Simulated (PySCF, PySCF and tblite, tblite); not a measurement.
# C₅H₁₀NO+: a path driven as a shift of bonds, and NMR exchange, part 2 of 2

PySCF and tblite. Atoms count from 0. Earlier steps stand in the parts before.

## (12) Shieldings, end: PBE0/pcSseg-1

The job: settings as JSON, then the geometry in Å.

```
{"job": {"kind": "nmr", "xc": "PBE0", "basis": "pcSseg-1", "pop": false}, "charge": 1, "multiplicity": 1}
C     -0.594089    -0.688632    -1.074027
N     -1.634705     0.152235    -0.443653
C     -1.178529     1.222027     0.101800
C      0.282647     1.360454    -0.097868
C      0.714527    -0.070769    -0.521852
C      1.223571    -0.851534     0.686423
O      0.181999    -0.843645     1.640760
H     -0.748469    -1.735377    -0.778093
H     -0.696334    -0.608144    -2.167716
H      0.462945    -1.304105     2.442580
H     -2.622338    -0.109934    -0.430579
H     -1.843614     1.927170     0.611017
H      0.783860     1.739221     0.805634
H      0.445045     2.116355    -0.890607
H      1.492572    -0.045070    -1.295905
H      1.491541    -1.878890     0.373251
H      2.143823    -0.369210     1.067435
```

Output:

```text
coarse grid: 13784 points
cycle   1  E = -325.7388832763  dE =  1.206e+00  |g| = 6.060e-01  |ddm| = 3.508e+00
cycle   2  E = -325.6721153416  dE =  6.677e-02  |g| = 8.621e-01  |ddm| = 1.223e+00
cycle   3  E = -325.8102496980  dE = -1.381e-01  |g| = 6.699e-02  |ddm| = 7.631e-01
cycle   4  E = -325.8108689975  dE = -6.193e-04  |g| = 3.573e-02  |ddm| = 7.637e-02
cycle   5  E = -325.8111446254  dE = -2.756e-04  |g| = 1.113e-02  |ddm| = 3.194e-02
cycle   6  E = -325.8111680066  dE = -2.338e-05  |g| = 4.810e-03  |ddm| = 1.061e-02
cycle   7  E = -325.8111730116  dE = -5.005e-06  |g| = 4.771e-04  |ddm| = 3.577e-03
final grid: 131960 points
cycle   8  E = -325.8618785086  dE = -3.906e-05  |g| = 9.690e-03  |ddm| = 2.811e-02
cycle   9  E = -325.8618664749  dE =  1.203e-05  |g| = 1.260e-02  |ddm| = 1.629e-02
cycle  10  E = -325.8618993165  dE = -3.284e-05  |g| = 1.030e-03  |ddm| = 9.111e-03
cycle  11  E = -325.8618995180  dE = -2.015e-07  |g| = 3.636e-04  |ddm| = 9.675e-04
cycle  12  E = -325.8618995420  dE = -2.400e-08  |g| = 1.092e-04  |ddm| = 2.939e-04
cycle  13  E = -325.8618995441  dE = -2.118e-09  |g| = 4.792e-05  |ddm| = 9.418e-05
cycle  14  E = -325.8618995446  dE = -4.557e-10  |g| = 6.794e-06  |ddm| = 3.788e-05
converged SCF energy = -325.8618995446

GIAO shielding tensors (ppm)
atom      isotropic    diamagn.    paramagn.     s11        s22        s33       span
  0 C      121.978     248.472    -126.494     89.763    116.967    159.204     69.441
  1 N       33.931     327.302    -293.371   -116.137     50.991    166.939    283.076
  2 C      -14.317     254.215    -268.532   -104.492    -67.256    128.796    233.288
  3 C      139.724     250.735    -111.011    123.268    133.445    162.458     39.190
  4 C      144.357     250.073    -105.716    126.815    150.231    156.025     29.211
  5 C      115.960     241.738    -125.778    105.096    109.123    133.660     28.564
  6 O      311.036     392.578     -81.542    277.476    281.679    373.952     96.476
  7 H       26.901      29.162      -2.261     23.630     25.408     31.665      8.036
  8 H       26.812      28.425      -1.613     22.435     25.166     32.835     10.400
  9 H       29.984      30.053      -0.069     20.096     24.793     45.065     24.969
 10 H       22.685      28.390      -5.705     18.520     22.147     27.388      8.868
 11 H       22.573      26.953      -4.381     21.103     22.967     23.648      2.545
 12 H       27.714      28.908      -1.195     23.795     26.084     33.262      9.467
 13 H       27.662      27.930      -0.267     23.484     24.976     34.527     11.042
 14 H       28.212      30.548      -2.336     24.871     24.999     34.766      9.896
 15 H       27.207      28.300      -1.094     22.816     26.036     32.769      9.953
 16 H       27.339      28.433      -1.094     22.985     26.036     32.997     10.012
```

Wall time 15 s (1 thread of INTEL XEON PLATINUM 8581C at 2.30GHz, shared host); peak memory 0.8 GiB.

In short: HOMO -12.09 eV, LUMO -6.52 eV.

## (13) Barriers, rates and exchange

The job: settings as JSON, then the geometry in Å.

```
{"job": {"smiles": "C1[NH2+][C@@H]2C[C@H]1CO2", "charge": 1, "mult": 1, "motion": "shift", "what": "proton transfer between donors", "atoms": [9, 1, 6], "drives": [{"terms": [["d", [9, 1], 1], ["d", [9, 6], -1]], "neg": true, "n": 14}], "study": "path", "level": {"kind": "nmr", "xc": "PBE0", "basis": "pcSseg-1"}, "fields": [90, 200, 500], "first": 0, "seed": 387, "refine": {"xc": "B3LYP", "basis": "def2-SVP"}, "kind": "path"}, "charge": 1, "multiplicity": 1}
C     -0.477726    -0.774400    -1.002082
N     -1.420995    -0.275721     0.056281
C     -0.533368     0.686979     0.897224
C      0.321031     1.302844    -0.199404
C      0.836084    -0.070013    -0.639610
C      1.294953    -0.618324     0.715338
O      0.284977    -0.126749     1.623836
H     -0.394176    -1.860023    -0.965088
H     -0.828090    -0.477789    -1.990412
H     -1.742863    -1.033283     0.668002
H     -2.240048     0.190818    -0.341261
H     -1.147833     1.311339     1.543141
H      1.100056     1.939041     0.213906
H     -0.235579     1.847691    -0.956307
H      1.587597    -0.097889    -1.420407
H      1.320963    -1.707686     0.768618
H      2.268019    -0.224803     1.018314
```

Output:

```text
stationary points (kcal/mol above the start)
  n  kind          group   xTB      DFT    lowest mode
  0  minimum      C1       0.00     0.00     190.6
  1  saddle       C1      28.58    33.40   -1467.0
  2  minimum      C1       4.78    -2.54      86.1

GFN2-xTB energies: T/K, barrier G, reaction G (kcal/mol), k forward, k back (1/s)
 150.00    25.23     2.01   5.42e-25   4.63e-22
 200.00    25.28     1.80   9.93e-16   9.29e-14
 250.00    25.34     1.56   3.68e-10   8.43e-09
 298.15    25.41     1.29   1.48e-06    1.3e-05
 350.00    25.49     0.98   0.000883    0.00361
 400.00    25.58     0.66     0.0884      0.204
 500.00    25.77     0.00       56.9       57.2

B3LYP-D3(BJ)/def2-SVP energies: T/K, barrier G, reaction G (kcal/mol), k forward, k back (1/s)
 150.00    30.34    -7.68   1.92e-32   1.26e-43
 200.00    30.39    -7.88   2.57e-21   6.22e-30
 250.00    30.45    -8.13   1.25e-14   9.68e-22
 298.15    30.52    -8.40   2.64e-10   1.84e-16
 350.00    30.60    -8.71   5.66e-07   2.06e-12
 400.00    30.69    -9.02   0.000142   1.67e-09
 500.00    30.88    -9.68      0.331   1.94e-05

PBE0/pcSseg-1 + D3(BJ) energies: T/K, barrier G, reaction G (kcal/mol), k forward, k back (1/s)
 150.00    30.05    -5.31    5.2e-32   9.47e-40
 200.00    30.10    -5.52   5.42e-21   5.02e-27
 250.00    30.16    -5.77   2.26e-14   2.05e-19
 298.15    30.22    -6.04   4.35e-10   1.64e-14
 350.00    30.31    -6.35   8.68e-07   9.46e-11
 400.00    30.39    -6.66   0.000206   4.73e-08
 500.00    30.58    -7.32      0.447   0.000282
```

Barriers by level (kcal/mol; entropies in cal/(mol K)). Zero-point and thermal terms come from xTB in every row. ΔG‡ leaves symmetry out; the rate counts one path; effective ΔG‡, where given, is the barrier that would give that rate by Eyring's equation alone:

```tsv
level	ΔE‡	with zero-point	ΔH‡	ΔS‡	ΔG‡ (298 K)	ΔE of reaction	k at 298 K (1/s)	effective ΔG‡
GFN2-xTB	28.58	25.18	24.94	-1.6	25.41	4.78	1.5e-06	25.41
B3LYP-D3(BJ)/def2-SVP	33.70	30.29	30.05	-1.6	30.52	-4.91	2.6e-10	30.52
PBE0/pcSseg-1 + D3(BJ)	33.40	30.00	29.76	-1.6	30.22	-2.54	4.3e-10	30.22
```

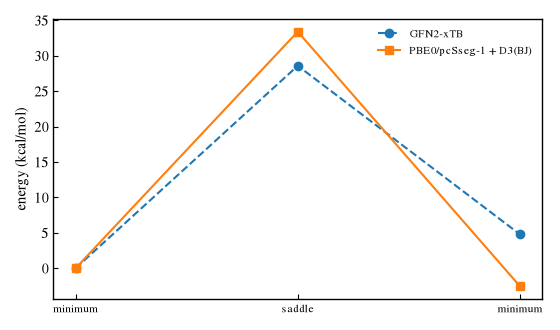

The xTB stationary points, at both levels.

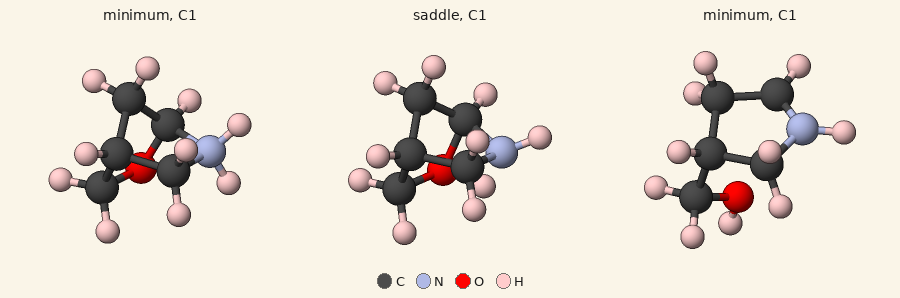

The stationary points in order.

Sites that the driver pairs across this motion, and where their lines would merge (no couplings; faster rotations or exchange between molecules can average them sooner):

```tsv
nucleus	sites: shielding (ppm)	proton frequency (MHz)	spread (Hz)	coalescence (K)	lines at 298 K
¹³C	C2: 84.4; C2 (end): -14.3	500	12419	not given	–
¹⁵N	N1: 169.6; N1 (end): 33.9	500	6879	not given	–
¹⁷O	O6: 243.8; O6 (end): 311.0	500	4558	not given	–
¹H	H10: 27.00; H10 (end): 22.68	500	2158	not given	–
¹H	H11: 25.52; H11 (end): 22.57	500	1473	not given	–
¹H	H9: 27.19; H9 (end): 29.98	500	1396	not given	–
¹³C	C5: 105.5; C5 (end): 116.0	500	1315	not given	–
¹H	H13: 29.33; H13 (end): 27.66	500	833	not given	–
```

A dash: the driver gave no coalescence for this row (it judged the minor form too scarce).

Rows that set an atom against itself at the end compare its shielding in the two forms.

Lines of quadrupolar nuclei are broad, so their coalescence could hardly be seen.

## (14) What came out

What follows sums up all 2 parts.

| quantity | value |
| --- | --- |
| barrier (PBE0/pcSseg-1 + D3(BJ)) | ΔE‡ 33.4, ΔG‡(298 K) 30.2 kcal/mol |
| barrier (GFN2-xTB) | ΔE‡ 28.6 kcal/mol |
| rate at 298 K | 4.3e-10 s⁻¹ |
| end of the path | -2.5 kcal/mol from the start |
| stages that failed or stayed incomplete | 1 |

In words: DFT puts the top 33.4 kcal/mol above the start (xTB: 28.6); the rate from the DFT barrier is 4.3e-10 s⁻¹ at 298 K. An error of 1.4 kcal/mol changes that rate tenfold. The moving atom is hydrogen and the barrier is narrow, so tunnelling, which is left out, should speed the exchange.

Hardware for the timed runs behind this: one thread of Intel Xeon Platinum 8581C. The machines were shared with other jobs.
